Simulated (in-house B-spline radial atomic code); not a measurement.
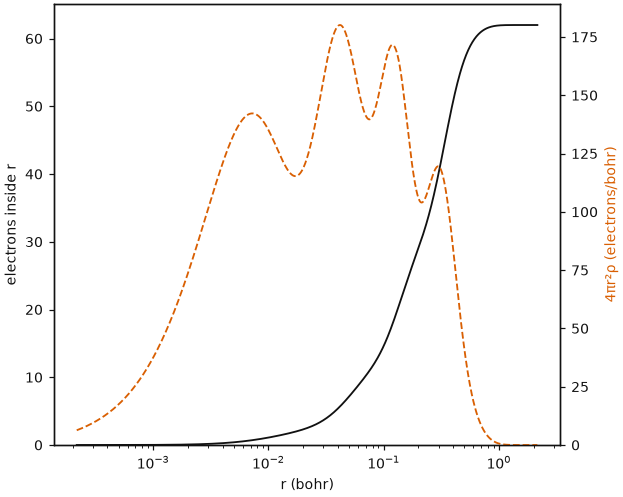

System: U³⁰⁺ (Z = 92, 62 electrons), configuration [Kr] 4d10 4f14 5s2. Method: scalar-relativistic (spin-free one-electron X2C) RPBE, spin-polarised, spherical fractional occupations, Fermi nucleus, basis-set limit; computed with an in-house B-spline radial code. Radial functions and radii carry no picture-change correction.

The plot shows the number of electrons inside radius r (solid) and the radial density 4πr²ρ (dashed).

### What does the plot show?

The count levels off at 62 electrons. Half of them lie within 0.218 bohr, 90 % within 0.476 bohr and 99 % within 0.754 bohr. The radial density has minima at 0.017, 0.075 and 0.21 bohr, where the count stands at 2.0, 10.9 and 30.4; these part the shells that the density resolves.

Time and hardware: the calculation behind this needed 0.26 s of wall time on one thread (processor not recorded).
